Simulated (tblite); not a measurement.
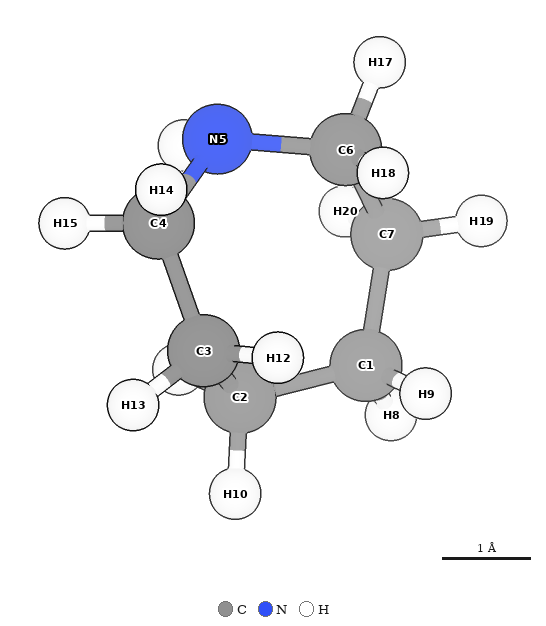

*The structure as given in the input (ball-and-stick view, seen at a tilt; atoms are numbered from 1 in the order of the input).*

C$_{6}$H$_{13}$N: geometry relaxation

System: C$_{6}$H$_{13}$N (hexamethyleneimine).
Method: GFN2-xTB geometry optimisation, gas phase (tblite 0.8.0).

The input:
```
{"job": {"xc": "GFN2-xTB", "basis": "xTB", "kind": "relax"}, "charge": 0, "multiplicity": 1}
C      0.534700    -1.506800    -0.037500
C      1.448400    -0.298000     0.132900
C      1.067700     0.870100    -0.743800
C     -0.025900     1.789700    -0.172300
N     -1.120700     1.150800     0.570800
C     -1.631100    -0.077200    -0.037500
C     -0.896200    -1.313900     0.480300
H      0.974100    -2.360700     0.483900
H      0.490600    -1.778600    -1.098000
H      2.459200    -0.621800    -0.140200
H      1.504200    -0.004400     1.193800
H      0.740600     0.503000    -1.730300
H      1.942900     1.492600    -0.915800
H     -0.441000     2.385500    -0.980000
H      0.445900     2.509200     0.518300
H     -0.839300     0.976800     1.538900
H     -2.676800    -0.161800     0.265500
H     -1.626500    -0.040700    -1.130400
H     -1.480700    -2.200500     0.210500
H     -0.875100    -1.302700     1.587900
```

The first line tells a small driver script what to run in tblite; the rest is the geometry in Å.

Launched with:
```bash
OMP_NUM_THREADS=1 python <driver script> task.json out
```

Output:
```
step      E/eV     max force
  0    -609.45229    0.926
  1    -609.49089    0.489
  2    -609.50320    0.370
  3    -609.51335    0.193
  4    -609.51651    0.111
  5    -609.51797    0.103
  6    -609.51882    0.079
  7    -609.51973    0.068
  8    -609.52039    0.056
  9    -609.52088    0.060
 10    -609.52133    0.064
 11    -609.52188    0.066
 12    -609.52249    0.065
 13    -609.52308    0.058
 14    -609.52365    0.058
 15    -609.52423    0.062
 16    -609.52473    0.054
 17    -609.52507    0.034
 18    -609.52528    0.031
 19    -609.52545    0.029
 20    -609.52561    0.030
 21    -609.52576    0.030
 22    -609.52589    0.027
 23    -609.52602    0.028
 24    -609.52616    0.027
 25    -609.52629    0.022
 26    -609.52639    0.021
 27    -609.52648    0.023
 28    -609.52658    0.025
 29    -609.52668    0.025
 30    -609.52676    0.019
 31    -609.52684    0.020
 32    -609.52691    0.021
 33    -609.52699    0.021
 34    -609.52708    0.021
 35    -609.52715    0.022
 36    -609.52723    0.025
 37    -609.52732    0.021
 38    -609.52741    0.021
 39    -609.52750    0.022
 40    -609.52757    0.026
 41    -609.52765    0.027
 42    -609.52774    0.021
 43    -609.52783    0.021
 44    -609.52790    0.017
 45    -609.52795    0.023
 46    -609.52802    0.023
 47    -609.52810    0.021
 48    -609.52816    0.017
 49    -609.52820    0.013
 50    -609.52822    0.010
 51    -609.52824    0.012
 52    -609.52827    0.013
 53    -609.52829    0.010
 54    -609.52830    0.008
 55    -609.52830    0.007
 56    -609.52831    0.007
 57    -609.52832    0.007
 58    -609.52833    0.006
 59    -609.52834    0.006
 60    -609.52834    0.007
 61    -609.52835    0.008
 62    -609.52836    0.005
 63    -609.52836    0.005
 64    -609.52836    0.003
 65    -609.52837    0.004
 66    -609.52837    0.002
```

Trajectory as extended XYZ (Å, eV, eV/Å), 5 of the 12 frames kept, from step=0 to step=66:
```
20
Properties=species:S:1:pos:R:3:forces:R:3 step=0 energy=-609.45229
C     0.5347   -1.5068   -0.0375   -0.3020  -0.0900  -0.0850
C     1.4484   -0.2980    0.1329    0.3410  -0.3920   0.4590
C     1.0677    0.8701   -0.7438   -0.3290   0.3090  -0.5550
C    -0.0259    1.7897   -0.1723    0.0160   0.0160   0.9260
N    -1.1207    1.1508    0.5708    0.3720   0.2800  -0.7130
C    -1.6311   -0.0772   -0.0375    0.1610   0.0940   0.6260
C    -0.8962   -1.3139    0.4803    0.0600  -0.5630   0.2740
H     0.9741   -2.3607    0.4839   -0.0090   0.0000   0.0510
H     0.4906   -1.7786   -1.0980    0.0240   0.1200   0.0270
H     2.4592   -0.6218   -0.1402   -0.0170   0.0270  -0.0160
H     1.5042   -0.0044    1.1938   -0.1580   0.0050  -0.2600
H     0.7406    0.5030   -1.7303    0.1200  -0.0200   0.2790
H     1.9429    1.4926   -0.9158    0.1390   0.0950  -0.0630
H    -0.4410    2.3855   -0.9800   -0.2690  -0.0160  -0.2290
H     0.4459    2.5092    0.5183   -0.1400  -0.2050  -0.0720
H    -0.8393    0.9768    1.5389   -0.1040  -0.0830  -0.4450
H    -2.6768   -0.1618    0.2655   -0.1860  -0.0100   0.0710
H    -1.6265   -0.0407   -1.1304    0.2500   0.2300   0.1700
H    -1.4807   -2.2005    0.2105    0.0580  -0.0070  -0.0580
H    -0.8751   -1.3027    1.5879   -0.0250   0.2110  -0.3860
20
Properties=species:S:1:pos:R:3:forces:R:3 step=18 energy=-609.52528
C     0.5249   -1.5168   -0.0543   -0.0010   0.0150   0.0000
C     1.4402   -0.3065    0.1448   -0.0040   0.0080   0.0050
C     1.0702    0.8747   -0.7550    0.0000  -0.0040   0.0120
C    -0.0210    1.7933   -0.1674    0.0020  -0.0050  -0.0190
N    -1.1037    1.1572    0.5558    0.0080  -0.0140  -0.0160
C    -1.6120   -0.0799   -0.0049    0.0030  -0.0050  -0.0010
C    -0.8912   -1.3414    0.4928    0.0010   0.0190  -0.0140
H     0.9765   -2.3821    0.4394   -0.0110   0.0020  -0.0190
H     0.4712   -1.7404   -1.1233    0.0030   0.0040   0.0090
H     2.4611   -0.6181   -0.0909   -0.0050   0.0080   0.0020
H     1.4296    0.0053    1.1918   -0.0070  -0.0100   0.0100
H     0.7434    0.4872   -1.7225    0.0030   0.0020   0.0150
H     1.9544    1.4896   -0.9390   -0.0090  -0.0090   0.0120
H    -0.4675    2.3613   -0.9928    0.0000   0.0070  -0.0080
H     0.4390    2.5139    0.5137   -0.0100  -0.0090  -0.0040
H    -0.8496    1.0034    1.5255    0.0090  -0.0170  -0.0190
H    -2.6704   -0.1559    0.2762    0.0230   0.0060   0.0200
H    -1.5634   -0.0130   -1.0937   -0.0090  -0.0110   0.0170
H    -1.4809   -2.2187    0.2142    0.0020   0.0170   0.0180
H    -0.8562   -1.3022    1.5865    0.0020  -0.0050  -0.0190
20
Properties=species:S:1:pos:R:3:forces:R:3 step=36 energy=-609.52723
C     0.5222   -1.5118   -0.0672    0.0030  -0.0010   0.0070
C     1.4368   -0.3055    0.1566   -0.0080  -0.0020  -0.0100
C     1.0807    0.8753   -0.7495    0.0000  -0.0080   0.0060
C    -0.0215    1.7918   -0.1805    0.0040  -0.0040  -0.0030
N    -1.0970    1.1553    0.5519   -0.0060   0.0010   0.0020
C    -1.6173   -0.0813    0.0018    0.0000  -0.0040   0.0000
C    -0.8892   -1.3411    0.4909   -0.0010   0.0010  -0.0040
H     0.9719   -2.3888    0.4059    0.0010  -0.0060   0.0040
H     0.4645   -1.7150   -1.1400    0.0000   0.0120   0.0110
H     2.4629   -0.6155   -0.0588   -0.0150   0.0120  -0.0010
H     1.4031    0.0010    1.2056    0.0060  -0.0090  -0.0230
H     0.7642    0.4851   -1.7193    0.0220   0.0030   0.0050
H     1.9674    1.4892   -0.9231   -0.0120  -0.0040   0.0070
H    -0.4709    2.3457   -1.0136   -0.0060  -0.0060  -0.0030
H     0.4277    2.5247    0.4943    0.0000   0.0070  -0.0040
H    -0.8263    0.9952    1.5158    0.0000   0.0050   0.0070
H    -2.6687   -0.1550    0.3074    0.0070   0.0060   0.0080
H    -1.5930   -0.0175   -1.0875    0.0080  -0.0060   0.0020
H    -1.4798   -2.2203    0.2225   -0.0070   0.0060  -0.0090
H    -0.8428   -1.3008    1.5838    0.0020  -0.0050  -0.0020
20
Properties=species:S:1:pos:R:3:forces:R:3 step=48 energy=-609.52816
C     0.5176   -1.5099   -0.0735    0.0140   0.0040   0.0000
C     1.4351   -0.3076    0.1602    0.0030   0.0010   0.0020
C     1.0930    0.8787   -0.7431   -0.0010  -0.0040   0.0030
C    -0.0267    1.7884   -0.1942    0.0070   0.0020   0.0010
N    -1.0911    1.1550    0.5551    0.0000   0.0140   0.0020
C    -1.6214   -0.0810    0.0155    0.0030   0.0040  -0.0020
C    -0.8919   -1.3438    0.4911    0.0120  -0.0110  -0.0030
H     0.9675   -2.3936    0.3873   -0.0020   0.0050   0.0040
H     0.4579   -1.6993   -1.1486   -0.0120   0.0030   0.0070
H     2.4613   -0.6187   -0.0517   -0.0070  -0.0040   0.0020
H     1.3979   -0.0051    1.2096    0.0010  -0.0060  -0.0020
H     0.8070    0.4925   -1.7238   -0.0060   0.0110   0.0010
H     1.9811    1.4978   -0.8885   -0.0060  -0.0060   0.0010
H    -0.4867    2.3157   -1.0385   -0.0010  -0.0070  -0.0010
H     0.4113    2.5438    0.4630   -0.0050   0.0070  -0.0030
H    -0.8105    1.0021    1.5174    0.0040  -0.0060   0.0000
H    -2.6681   -0.1515    0.3368   -0.0060   0.0030   0.0030
H    -1.6117   -0.0185   -1.0739    0.0060   0.0020  -0.0120
H    -1.4850   -2.2179    0.2127   -0.0050  -0.0100   0.0030
H    -0.8417   -1.3164    1.5842    0.0000   0.0000  -0.0040
20
Properties=species:S:1:pos:R:3:forces:R:3 step=66 energy=-609.52837
C     0.5161   -1.5095   -0.0746    0.0020   0.0010   0.0000
C     1.4346   -0.3086    0.1614    0.0000   0.0020  -0.0010
C     1.0953    0.8802   -0.7396   -0.0010   0.0020  -0.0010
C    -0.0289    1.7886   -0.1967    0.0000   0.0000   0.0000
N    -1.0882    1.1547    0.5589    0.0020   0.0010   0.0000
C    -1.6208   -0.0799    0.0171    0.0010   0.0010   0.0010
C    -0.8927   -1.3444    0.4912    0.0010  -0.0020   0.0010
H     0.9662   -2.3942    0.3840   -0.0010   0.0000   0.0010
H     0.4536   -1.6961   -1.1499   -0.0010   0.0010   0.0010
H     2.4599   -0.6212   -0.0517   -0.0010  -0.0010   0.0010
H     1.3986   -0.0093    1.2116    0.0000  -0.0010   0.0000
H     0.8137    0.4973   -1.7228    0.0000   0.0000  -0.0010
H     1.9840    1.4993   -0.8793    0.0000   0.0010   0.0010
H    -0.4945    2.3035   -1.0455    0.0010   0.0000   0.0010
H     0.4032    2.5544    0.4525   -0.0010  -0.0020  -0.0010
H    -0.7993    0.9971    1.5181    0.0010  -0.0010   0.0000
H    -2.6679   -0.1489    0.3378   -0.0010   0.0000  -0.0010
H    -1.6095   -0.0159   -1.0726    0.0000   0.0010  -0.0010
H    -1.4865   -2.2184    0.2130   -0.0010  -0.0020  -0.0010
H    -0.8420   -1.3179    1.5842    0.0010   0.0000   0.0010
```

Key numbers:

| quantity | value |
| --- | --- |
| outcome | converged |
| total energy | −609.5284 eV |
| hardware | 1 CPU thread, shared host |
| peak memory | 0.18 GiB |

Cost: the GFN2-xTB geometry optimisation behind this (20 atoms in its input) took 0.37 s (wall time) on one thread of Arm Neoverse V1. The machine was shared, so the time is rough.
